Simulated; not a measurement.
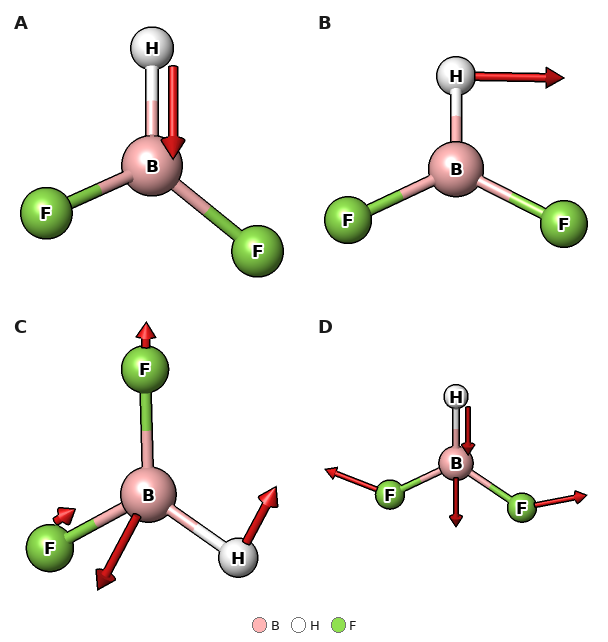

4 normal modes of one molecule or complex, as arrows. Harmonic vibrations computed with RKS PBE0-D4/def2-TZVP at a stationary point of the same level.

Match the panels to the wavenumbers 539 cm⁻¹, 1088 cm⁻¹, 1445 cm⁻¹, 2691 cm⁻¹.

Answer. A: 2691 cm⁻¹, B–H stretching
B: 1088 cm⁻¹, F–B–H bending
C: 1445 cm⁻¹
D: 539 cm⁻¹, F–B–F bending

A run of the PBE0-D4/def2-TZVP vibrational analysis behind this (4 atoms in its input) took 8 s (wall time) on 4 threads of Arm Neoverse V1. The host was shared with other jobs. The program was a development build.
